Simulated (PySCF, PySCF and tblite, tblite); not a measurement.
# C7H9N: a path driven as pyramidal inversion, and NMR exchange

How fast is pyramidal inversion in C7H9N (`C#C/C=C/C1CNC1`), and when do the exchanging lines merge?

Computed with tblite 0.8.0 (tight binding) and PySCF 2.14.0 (DFT, with response routines of our own); each step states its level. Atoms count from 0 throughout.

### Step 1. The molecule as given

17 atoms, charge 0, multiplicity 1; geometry from: force field or distance geometry start.

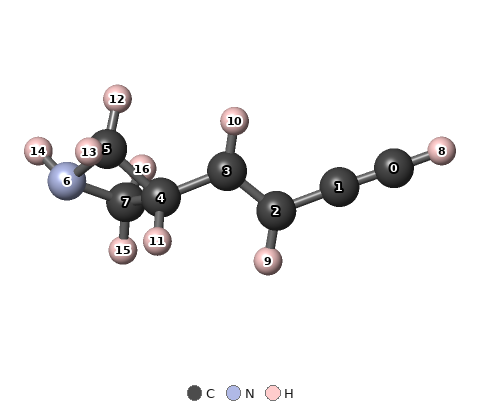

The starting geometry (carbon dark grey, nitrogen light blue, hydrogen pink), atoms numbered.

### Step 2. GFN2-xTB relaxation, start minimum

Job settings and geometry (Å):

```
{"job": {"xc": "GFN2-xTB", "basis": "xTB", "kind": "relax"}, "charge": 0, "multiplicity": 1}
C      4.029000     1.103300    -0.132000
C      2.994000     0.487800    -0.044400
C      1.802200    -0.261800     0.082300
C      0.617000     0.361200     0.267500
C     -0.624000    -0.455400     0.395700
C     -1.939600     0.334300     0.623400
N     -2.607500    -0.602200    -0.303600
C     -1.292300    -0.848800    -0.942100
H      4.931700     1.656000    -0.214900
H      1.853300    -1.341100     0.005100
H      0.551600     1.433400     0.355500
H     -0.517500    -1.299300     1.088500
H     -1.941100     1.373700     0.278900
H     -2.313400     0.313800     1.647700
H     -3.312500    -0.172300    -0.903100
H     -1.141500    -1.886700    -1.252000
H     -1.096100    -0.183900    -1.791300
```

The run is started by

```bash
$ OMP_NUM_THREADS=1 python ens_run.py task.json out
```

This one command runs the whole study; its stages follow in the order run.

Log:

```text
step      E/eV     max force
  0    -608.53347    1.554
  1    -608.59866    1.013
  2    -608.62481    1.120
  3    -608.63706    1.194
  4    -608.65463    0.178
  5    -608.65842    0.154
  6    -608.66296    0.154
  7    -608.66547    0.150
  8    -608.66859    0.169
  9    -608.67051    0.129
 10    -608.67232    0.109
 11    -608.67404    0.105
 12    -608.67562    0.101
 13    -608.67675    0.102
 14    -608.67773    0.113
 15    -608.67893    0.121
 16    -608.68048    0.116
 17    -608.68227    0.123
 18    -608.68422    0.096
 19    -608.68642    0.114
 20    -608.68880    0.119
 21    -608.69087    0.098
 22    -608.69221    0.094
 23    -608.69321    0.098
 24    -608.69430    0.100
 25    -608.69537    0.087
 26    -608.69628    0.068
 27    -608.69701    0.057
 28    -608.69766    0.056
 29    -608.69827    0.055
 30    -608.69879    0.053
 31    -608.69919    0.048
 32    -608.69959    0.052
 33    -608.70004    0.047
 34    -608.70046    0.043
 35    -608.70073    0.036
 36    -608.70093    0.041
 37    -608.70116    0.042
 38    -608.70154    0.052
 39    -608.70214    0.064
 40    -608.70287    0.071
 41    -608.70359    0.073
 42    -608.70418    0.062
 43    -608.70471    0.052
 44    -608.70523    0.061
 45    -608.70583    0.060
 46    -608.70639    0.063
 47    -608.70705    0.055
 48    -608.70779    0.069
 49    -608.70845    0.064
 50    -608.70893    0.051
 51    -608.70936    0.051
 52    -608.70982    0.056
 53    -608.71043    0.066
 54    -608.71121    0.084
 55    -608.71207    0.066
 56    -608.71293    0.067
 57    -608.71376    0.081
 58    -608.71437    0.060
 59    -608.71501    0.072
 60    -608.71566    0.059
 61    -608.71658    0.074
 62    -608.71699    0.058
 63    -608.71724    0.051
 64    -608.71744    0.075
 65    -608.71765    0.095
 66    -608.71788    0.072
 67    -608.71808    0.037
 68    -608.71820    0.031
 69    -608.71848    0.036
 70    -608.71897    0.051
 71    -608.71944    0.046
 72    -608.71992    0.043
 73    -608.72033    0.048
 74    -608.72086    0.061
 75    -608.72160    0.072
 76    -608.72273    0.076
 77    -608.72381    0.072
 78    -608.72477    0.069
 79    -608.72583    0.088
 80    -608.72693    0.084
 81    -608.72791    0.101
 82    -608.72890    0.085
 83    -608.72996    0.106
 84    -608.73129    0.114
 85    -608.73226    0.081
 86    -608.73295    0.056
 87    -608.73338    0.059
 88    -608.73386    0.085
 89    -608.73431    0.069
 90    -608.73480    0.050
 91    -608.73514    0.043
 92    -608.73533    0.036
 93    -608.73546    0.019
 94    -608.73554    0.025
 95    -608.73561    0.026
 96    -608.73568    0.021
 97    -608.73573    0.013
 98    -608.73575    0.012
 99    -608.73579    0.014
100    -608.73583    0.014
101    -608.73590    0.022
102    -608.73597    0.028
103    -608.73607    0.030
104    -608.73619    0.028
105    -608.73636    0.032
106    -608.73656    0.034
107    -608.73676    0.030
108    -608.73691    0.026
109    -608.73701    0.025
110    -608.73709    0.021
111    -608.73717    0.018
112    -608.73724    0.019
113    -608.73729    0.021
114    -608.73733    0.019
115    -608.73736    0.016
116    -608.73740    0.016
117    -608.73744    0.014
118    -608.73748    0.015
119    -608.73752    0.013
120    -608.73756    0.012
121    -608.73758    0.012
122    -608.73761    0.013
123    -608.73763    0.011
124    -608.73765    0.010
125    -608.73766    0.009
126    -608.73767    0.009
127    -608.73768    0.007
128    -608.73768    0.018
129    -608.73768    0.003
```

Relaxing gained 0.204 eV and moved the atoms by 0.45 Å on average (rms).

### Step 3. Relaxed scan, inversion

Job settings and geometry (Å):

```
{"job": {"xc": "GFN2-xTB", "basis": "xTB", "coordinate": [["t", [14, 5, 7, 6], 0.3333333333333333], ["t", [5, 7, 14, 6], 0.3333333333333333], ["t", [7, 14, 5, 6], 0.3333333333333333]], "kind": "drive"}, "charge": 0, "multiplicity": 1}
C      4.024114     1.200157    -0.058211
C      3.016005     0.577498     0.139730
C      1.841683    -0.162615     0.380075
C      0.639790     0.208690    -0.060134
C     -0.605662    -0.555926     0.181947
C     -1.818078     0.231380     0.726430
N     -2.667398    -0.389256    -0.290867
C     -1.499411    -0.847711    -1.043831
H      4.904061     1.744145    -0.231392
H      1.968372    -1.071537     0.955906
H      0.537976     1.121563    -0.633942
H     -0.407835    -1.455094     0.765359
H     -1.691919     1.316438     0.631669
H     -2.133018    -0.004442     1.744714
H     -3.306448     0.225938    -0.781123
H     -1.575435    -1.892311    -1.351716
H     -1.233795    -0.234886    -1.913430
```

Log:

```text
point  coordinate     E/eV
  0    -29.300     -608.69206
  1    -20.000     -608.59899
  2    -10.200     -608.51843
  3     -0.100     -608.48606
  4     10.100     -608.51554
  5     19.900     -608.59053
  6     29.300     -608.68039
  7     37.500     -608.72571
```

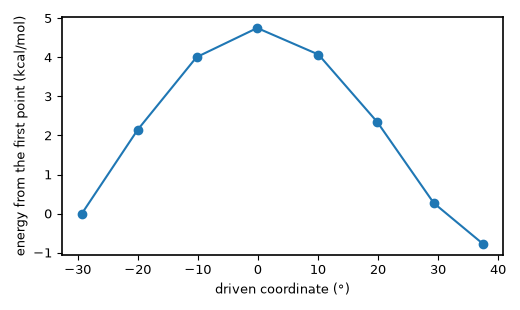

Energy along the scan.

### Step 4. Nudged elastic band, leg 1

The job, as its differences from that of step 3:

```diff
@@ -1,2 +1,2 @@
-{"job": {"xc": "GFN2-xTB", "basis": "xTB", "coordinate": [["t", [14, 5, 7, 6], 0.3333333333333333], ["t", [5, 7, 14, 6], 0.3333333333333333], ["t", [7, 14, 5, 6], 0.3333333333333333]], "kind": "drive"}, "charge": 0, "multiplicity": 1}
+{"job": {"xc": "GFN2-xTB", "basis": "xTB", "kind": "neb"}, "charge": 0, "multiplicity": 1}
 C      4.024114     1.200157    -0.058211
```

Log:

```text
image   E - E0 / eV
  0       0.0000
  1       0.0857
  2       0.2520
  3       0.1457
  4       0.0207
  5       0.0120
  6       0.0102
```

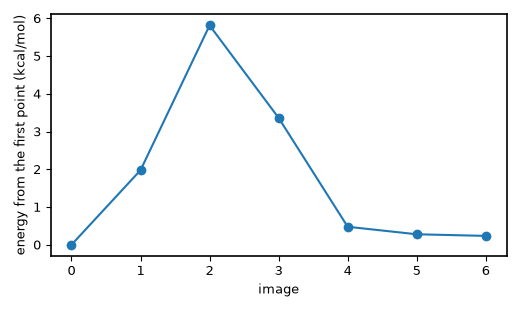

Energy along the band.

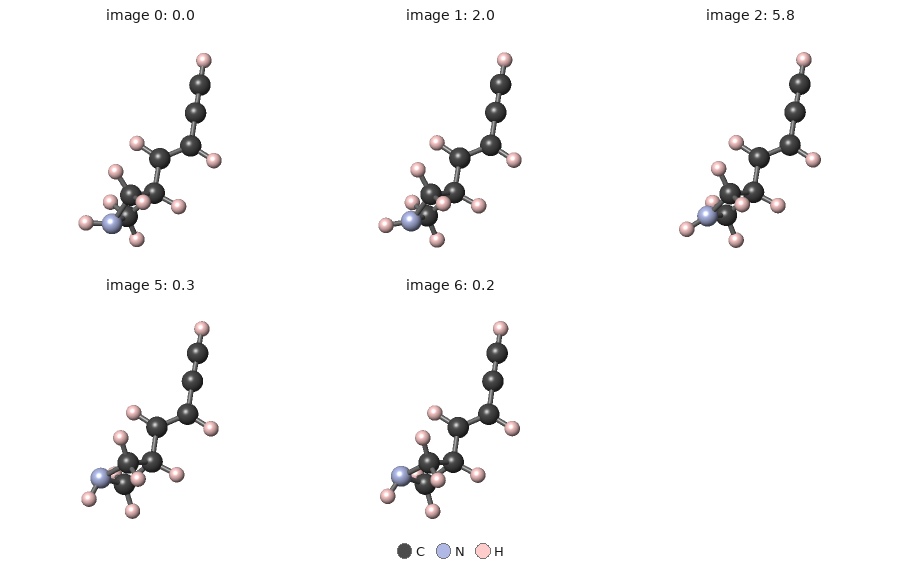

Images along the band, with energies in kcal/mol.

### Step 5. Saddle search, leg 1

Job settings and geometry (Å):

```
{"job": {"xc": "GFN2-xTB", "basis": "xTB", "kind": "saddle"}, "charge": 0, "multiplicity": 1}
C      4.033208     1.197347    -0.001803
C      3.017975     0.583553     0.187107
C      1.839687    -0.152365     0.422016
C      0.640100     0.219929    -0.023315
C     -0.605992    -0.544119     0.220188
C     -1.803878     0.266505     0.776321
N     -2.547465    -0.114454    -0.385825
C     -1.485096    -0.831407    -1.023026
H      4.916660     1.737486    -0.169053
H      1.963402    -1.060993     0.999742
H      0.536326     1.130387    -0.598817
H     -0.401330    -1.441897     0.804209
H     -1.613586     1.346736     0.860006
H     -2.196992    -0.092654     1.736952
H     -3.503414     0.019653    -0.637167
H     -1.673502    -1.895777    -1.217676
H     -1.116102    -0.367930    -1.949859
```

Log:

```text
step      E/eV     max force
  0    -608.48566   0.0458
  1    -608.48822   0.1089
  2    -608.48696   0.0206
  3    -608.48824   0.0441
  4    -608.48753   0.0108
  5    -608.48818   0.0081
  6    -608.48877   0.0175
  7    -608.48891   0.0194
  8    -608.48891   0.0000
lowest wavenumbers (cm-1): -642.0 57.8 90.1 112.7 159.3 305.5
```

Point group Cs; 1 imaginary mode, 642i cm⁻¹, carried by H14, N6. Steps downhill from it reached both ends.

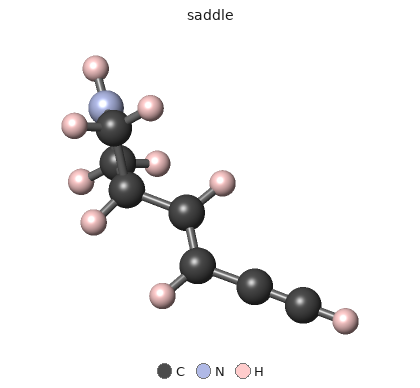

The saddle point.

### Step 6. Shieldings, start: PBE0/pcSseg-1 in benzene

Job settings and geometry (Å):

```
{"job": {"kind": "nmr", "xc": "PBE0", "basis": "pcSseg-1", "solvent": "benzene", "pop": false}, "charge": 0, "multiplicity": 1}
C      4.024114     1.200157    -0.058211
C      3.016005     0.577498     0.139730
C      1.841683    -0.162615     0.380075
C      0.639790     0.208690    -0.060134
C     -0.605662    -0.555926     0.181947
C     -1.818078     0.231380     0.726430
N     -2.667398    -0.389256    -0.290867
C     -1.499411    -0.847711    -1.043831
H      4.904061     1.744145    -0.231392
H      1.968372    -1.071537     0.955906
H      0.537976     1.121563    -0.633942
H     -0.407835    -1.455094     0.765359
H     -1.691919     1.316438     0.631669
H     -2.133018    -0.004442     1.744714
H     -3.306448     0.225938    -0.781123
H     -1.575435    -1.892311    -1.351716
H     -1.233795    -0.234886    -1.913430
```

Log:

```text
coarse grid: 14248 points
cycle   1  E = -326.2572770939  dE =  1.203e+00  |g| = 4.092e-01  |ddm| = 3.899e+00
cycle   2  E = -326.2665856097  dE = -9.309e-03  |g| = 3.816e-01  |ddm| = 9.072e-01
cycle   3  E = -326.3002848237  dE = -3.370e-02  |g| = 7.319e-02  |ddm| = 3.972e-01
cycle   4  E = -326.3012535967  dE = -9.688e-04  |g| = 2.294e-02  |ddm| = 7.366e-02
cycle   5  E = -326.3013573564  dE = -1.038e-04  |g| = 9.576e-03  |ddm| = 2.553e-02
cycle   6  E = -326.3013759886  dE = -1.863e-05  |g| = 4.099e-03  |ddm| = 9.114e-03
cycle   7  E = -326.3013801052  dE = -4.117e-06  |g| = 4.664e-04  |ddm| = 2.990e-03
final grid: 137800 points
cycle   8  E = -326.3506691583  dE = -4.333e-05  |g| = 8.165e-03  |ddm| = 6.510e-02
cycle   9  E = -326.3506645587  dE =  4.600e-06  |g| = 9.331e-03  |ddm| = 1.725e-02
cycle  10  E = -326.3506861463  dE = -2.159e-05  |g| = 1.365e-03  |ddm| = 9.042e-03
cycle  11  E = -326.3506866166  dE = -4.703e-07  |g| = 3.256e-04  |ddm| = 1.431e-03
cycle  12  E = -326.3506866398  dE = -2.318e-08  |g| = 1.207e-04  |ddm| = 3.192e-04
cycle  13  E = -326.3506866430  dE = -3.241e-09  |g| = 4.308e-05  |ddm| = 1.350e-04
cycle  14  E = -326.3506866434  dE = -3.997e-10  |g| = 1.685e-05  |ddm| = 4.123e-05
converged SCF energy = -326.3506866434

GIAO shielding tensors (ppm)
atom      isotropic    diamagn.    paramagn.     s11        s22        s33       span
  0 C      100.347     257.121    -156.773     39.635     50.142    211.265    171.629
  1 C       99.495     250.914    -151.418     -0.530      0.363    298.652    299.182
  2 C       72.810     257.986    -185.177    -26.032     92.666    151.796    177.827
  3 C       26.159     253.763    -227.604    -94.304     37.896    134.884    229.189
  4 C      146.027     243.685     -97.658    126.410    152.786    158.884     32.473
  5 C      130.885     247.703    -116.818    109.214    120.345    163.097     53.883
  6 N      243.214     323.698     -80.484    195.115    262.910    271.617     76.502
  7 C      130.875     247.884    -117.009    109.182    120.339    163.104     53.922
  8 H       28.998      33.352      -4.354     24.863     25.132     36.999     12.136
  9 H       26.050      29.618      -3.568     22.753     25.873     29.524      6.771
 10 H       24.889      32.048      -7.160     21.114     23.835     29.717      8.604
 11 H       28.266      31.170      -2.905     24.497     29.246     31.054      6.557
 12 H       27.983      30.926      -2.943     25.619     27.204     31.125      5.506
 13 H       27.854      29.463      -1.609     24.614     25.969     32.978      8.364
 14 H       31.210      31.529      -0.319     24.560     28.119     40.952     16.393
 15 H       27.852      29.394      -1.541     24.612     25.968     32.977      8.364
 16 H       27.981      30.885      -2.904     25.617     27.205     31.122      5.506
```

Wall time 24 s (1 thread of Intel Xeon Platinum 8488C, shared host); peak memory 0.92 GiB.

In short: HOMO -6.48 eV, LUMO -0.84 eV; dipole 1.05 D.

### Step 7. Shieldings, saddle of leg 1: PBE0/pcSseg-1 in benzene

Job settings and geometry (Å):

```
{"job": {"kind": "nmr", "xc": "PBE0", "basis": "pcSseg-1", "solvent": "benzene", "pop": false}, "charge": 0, "multiplicity": 1}
C      4.011912     1.220008    -0.023308
C      3.006556     0.593990     0.177736
C      1.838284    -0.154211     0.423998
C      0.632131     0.206506    -0.012389
C     -0.607662    -0.566989     0.236451
C     -1.802461     0.252774     0.786045
N     -2.521002    -0.072777    -0.408206
C     -1.479240    -0.844558    -1.014514
H      4.887468     1.769569    -0.201059
H      1.975501    -1.060999     1.001290
H      0.515846     1.115816    -0.587457
H     -0.396971    -1.463225     0.820475
H     -1.591409     1.322784     0.926871
H     -2.235752    -0.141381     1.716177
H     -3.441969     0.158258    -0.714332
H     -1.716170    -1.905358    -1.178251
H     -1.075063    -0.430207    -1.949527
```

Log:

```text
coarse grid: 14248 points
cycle   1  E = -326.2474268513  dE =  1.264e+00  |g| = 4.153e-01  |ddm| = 3.902e+00
cycle   2  E = -326.2517803380  dE = -4.353e-03  |g| = 4.173e-01  |ddm| = 8.899e-01
cycle   3  E = -326.2912543395  dE = -3.947e-02  |g| = 6.990e-02  |ddm| = 4.127e-01
cycle   4  E = -326.2921624085  dE = -9.081e-04  |g| = 2.207e-02  |ddm| = 7.781e-02
cycle   5  E = -326.2922605326  dE = -9.812e-05  |g| = 9.501e-03  |ddm| = 2.510e-02
cycle   6  E = -326.2922800815  dE = -1.955e-05  |g| = 3.294e-03  |ddm| = 8.424e-03
cycle   7  E = -326.2922826981  dE = -2.617e-06  |g| = 4.001e-04  |ddm| = 2.387e-03
final grid: 137800 points
cycle   8  E = -326.3414463326  dE = -4.226e-05  |g| = 7.827e-03  |ddm| = 6.648e-02
cycle   9  E = -326.3414429706  dE =  3.362e-06  |g| = 8.838e-03  |ddm| = 1.627e-02
cycle  10  E = -326.3414619262  dE = -1.896e-05  |g| = 1.199e-03  |ddm| = 8.235e-03
cycle  11  E = -326.3414622686  dE = -3.423e-07  |g| = 3.134e-04  |ddm| = 1.267e-03
cycle  12  E = -326.3414622891  dE = -2.048e-08  |g| = 1.350e-04  |ddm| = 3.106e-04
cycle  13  E = -326.3414622932  dE = -4.174e-09  |g| = 4.272e-05  |ddm| = 1.342e-04
cycle  14  E = -326.3414622936  dE = -3.935e-10  |g| = 1.549e-05  |ddm| = 4.034e-05
converged SCF energy = -326.3414622936

GIAO shielding tensors (ppm)
atom      isotropic    diamagn.    paramagn.     s11        s22        s33       span
  0 C      100.710     257.086    -156.375     39.662     50.769    211.701    172.039
  1 C       99.412     250.727    -151.315     -0.656      0.268    298.625    299.280
  2 C       73.359     257.946    -184.587    -25.527     93.980    151.624    177.151
  3 C       24.695     253.081    -228.386    -97.534     33.850    137.770    235.305
  4 C      146.316     244.053     -97.737    131.202    152.192    155.553     24.352
  5 C      128.655     245.170    -116.516    112.272    114.453    159.239     46.967
  6 N      265.910     324.947     -59.037    183.137    302.806    311.788    128.651
  7 C      128.658     245.172    -116.514    112.273    114.455    159.246     46.973
  8 H       28.995      33.288      -4.293     24.832     25.124     37.028     12.196
  9 H       26.062      29.462      -3.400     22.725     25.906     29.553      6.829
 10 H       24.601      31.562      -6.961     20.989     23.566     29.248      8.259
 11 H       28.314      30.997      -2.682     24.059     29.643     31.241      7.182
 12 H       27.653      29.635      -1.982     25.226     25.793     31.940      6.714
 13 H       27.217      28.949      -1.732     24.051     25.637     31.963      7.911
 14 H       32.088      32.251      -0.163     23.586     29.059     43.621     20.035
 15 H       27.217      28.949      -1.733     24.051     25.637     31.963      7.911
 16 H       27.652      29.634      -1.982     25.226     25.792     31.940      6.714
```

It took 24 s on 1 thread of Intel Xeon Platinum 8488C, shared host; peak memory 0.94 GiB.

This run: HOMO -5.74 eV, LUMO -0.77 eV; dipole 1.33 D.

### Step 8. Shieldings, end: PBE0/pcSseg-1 in benzene

Job settings and geometry (Å):

```
{"job": {"kind": "nmr", "xc": "PBE0", "basis": "pcSseg-1", "solvent": "benzene", "pop": false}, "charge": 0, "multiplicity": 1}
C      4.005661     1.226225    -0.087288
C      3.001317     0.599840     0.117252
C      1.836948    -0.152361     0.370397
C      0.627721     0.202885    -0.060731
C     -0.607947    -0.576405     0.196764
C     -1.792897     0.268473     0.715958
N     -2.388706     0.245193    -0.620236
C     -1.479266    -0.814671    -1.056788
H      4.879109     1.777725    -0.269111
H      1.981730    -1.057495     0.949030
H      0.497321     1.108582    -0.636918
H     -0.391150    -1.471478     0.781849
H     -1.551365     1.279588     1.051696
H     -2.369182    -0.240661     1.496823
H     -3.379542     0.039680    -0.669663
H     -1.911521    -1.821174    -1.090340
H     -1.008187    -0.595519    -2.017714
```

Log:

```text
coarse grid: 14248 points
cycle   1  E = -326.2563722613  dE =  1.203e+00  |g| = 4.097e-01  |ddm| = 3.885e+00
cycle   2  E = -326.2651171571  dE = -8.745e-03  |g| = 3.853e-01  |ddm| = 8.997e-01
cycle   3  E = -326.2995385172  dE = -3.442e-02  |g| = 7.355e-02  |ddm| = 4.021e-01
cycle   4  E = -326.3005147397  dE = -9.762e-04  |g| = 2.291e-02  |ddm| = 7.616e-02
cycle   5  E = -326.3006233348  dE = -1.086e-04  |g| = 8.568e-03  |ddm| = 2.537e-02
cycle   6  E = -326.3006372853  dE = -1.395e-05  |g| = 4.173e-03  |ddm| = 8.568e-03
cycle   7  E = -326.3006413962  dE = -4.111e-06  |g| = 6.268e-04  |ddm| = 2.979e-03
final grid: 137800 points
cycle   8  E = -326.3500943942  dE = -4.403e-05  |g| = 8.092e-03  |ddm| = 6.621e-02
cycle   9  E = -326.3500910651  dE =  3.329e-06  |g| = 9.064e-03  |ddm| = 1.717e-02
cycle  10  E = -326.3501110822  dE = -2.002e-05  |g| = 1.156e-03  |ddm| = 8.705e-03
cycle  11  E = -326.3501114040  dE = -3.218e-07  |g| = 3.167e-04  |ddm| = 1.317e-03
cycle  12  E = -326.3501114265  dE = -2.245e-08  |g| = 1.104e-04  |ddm| = 2.995e-04
cycle  13  E = -326.3501114293  dE = -2.809e-09  |g| = 2.643e-05  |ddm| = 1.178e-04
cycle  14  E = -326.3501114294  dE = -1.136e-10  |g| = 1.424e-05  |ddm| = 2.789e-05
converged SCF energy = -326.3501114294

GIAO shielding tensors (ppm)
atom      isotropic    diamagn.    paramagn.     s11        s22        s33       span
  0 C      100.787     257.134    -156.347     39.640     50.904    211.818    172.178
  1 C       99.395     250.642    -151.247     -0.566      0.197    298.556    299.122
  2 C       73.527     257.997    -184.470    -25.668     94.796    151.453    177.121
  3 C       23.980     253.305    -229.324   -100.496     30.736    141.701    242.197
  4 C      146.227     243.813     -97.585    134.262    151.162    153.258     18.996
  5 C      131.410     246.617    -115.207    108.371    124.670    161.190     52.819
  6 N      242.907     320.357     -77.449    189.772    265.683    273.268     83.496
  7 C      131.419     246.815    -115.397    108.377    124.685    161.194     52.817
  8 H       28.983      33.303      -4.320     24.831     25.090     37.027     12.196
  9 H       26.090      29.633      -3.543     22.798     25.851     29.620      6.822
 10 H       24.358      31.503      -7.145     20.704     23.186     29.184      8.480
 11 H       28.657      31.716      -3.058     24.048     29.929     31.995      7.947
 12 H       28.240      29.624      -1.384     25.528     26.217     32.976      7.448
 13 H       27.471      30.126      -2.655     24.663     26.429     31.321      6.658
 14 H       31.115      30.596       0.520     24.072     28.331     40.943     16.871
 15 H       27.471      30.086      -2.615     24.663     26.429     31.321      6.658
 16 H       28.240      29.568      -1.328     25.527     26.217     32.976      7.449
```

It took 24 s on 1 thread of Intel Xeon Platinum 8488C, shared host; peak memory 0.94 GiB.

In short: HOMO -6.46 eV, LUMO -0.74 eV; dipole 2.27 D.

(Continued in part 2 of 2.)
